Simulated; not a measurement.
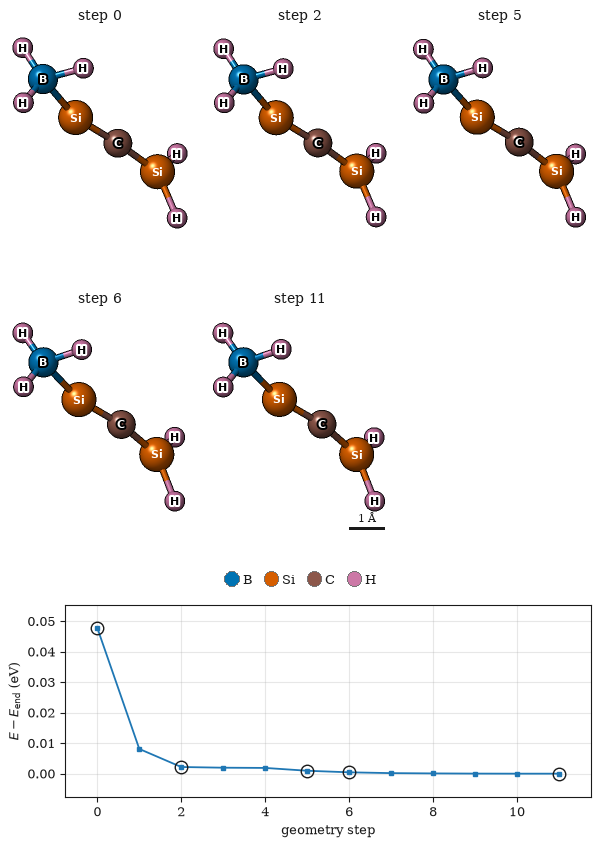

Frames of a relaxation of CH5BSi2, marked on the history of the run. The picture is a ball-and-stick view, seen from a free direction.



Theory: RKS PBE0-D4/def2-TZVP.

Input file:
```yaml
crystal:
  periodic: [false, false, false]
  atoms:
    - {symbol: B, position_ang: [-0.194941, 2.850740, -1.149373]}
    - {symbol: Si, position_ang: [0.117478, 1.066930, -0.438601]}
    - {symbol: C, position_ang: [-0.123192, -0.435675, 0.264222]}
    - {symbol: Si, position_ang: [-0.237941, -1.988463, 0.952986]}
    - {symbol: H, position_ang: [0.329634, 3.699070, -0.447809]}
    - {symbol: H, position_ang: [-0.050046, 2.865897, -2.360159]}
    - {symbol: H, position_ang: [-0.504901, -3.240837, 0.169523]}
    - {symbol: H, position_ang: [-1.378519, 2.595356, -0.800593]}
    - {symbol: H, position_ang: [-0.087522, -2.273927, 2.419561]}
basis:
  gaussian: {orbitals: def2-TZVP}
hamiltonian: {xc: pbe0, dispersion: d4}
relax: {f_tol: 0.005, max_steps: 200}
```

Command:
```bash
dft run in.yaml --threads 2 --pin off --events-out ev --progress --plain --max-ram 4352MiB
```

Describe the path.

The atom that moves furthest after the best rigid fit is C3 (0.15 Å). Largest moves by element: C 0.15 Å, Si 0.12 Å, H 0.11 Å, B 0.02 Å. Some distances before and after: Si2–C3 1.676 → 1.650 Å, B1–H8 1.260 → 1.236 Å, C3–Si4 1.703 → 1.679 Å, B1–H5 1.219 → 1.200 Å. Among the angles between lasting bonds that change: Si2–C3–Si4 175.5° → 168.4°, Si2–B1–H8 82.2° → 84.8°. The energy falls by 0.048 eV in 11 geometry steps. Largest force component: 0.83 eV/Å at the start, 0.0025 eV/Å at the end. From step 0 to 2: H atoms move most (0.05 Å), energy −0.046 eV. From step 2 to 5: C3 moves most (0.05 Å), energy −0.001 eV. From step 5 to 6: C3 moves most (0.08 Å), energy −0.001 eV. From step 6 to 11: H8 moves most (0.03 Å), energy 0.000 eV.

```tsv
step	E − E(0), eV	largest force component, eV/Å
0	0.0000	0.8310
1	-0.0397	0.3625
2	-0.0456	0.0327
3	-0.0458	0.0172
4	-0.0459	0.0426
5	-0.0468	0.0217
6	-0.0473	0.1246
7	-0.0476	0.0536
8	-0.0477	0.0079
9	-0.0477	0.0030
10	-0.0478	0.0062
11	-0.0478	0.0025
```

Time and hardware: the PBE0-D4/def2-TZVP run behind this (9 atoms in its input) took 38 s of wall time on 2 threads of Arm Neoverse V2. The host was shared, and the program was a development build.
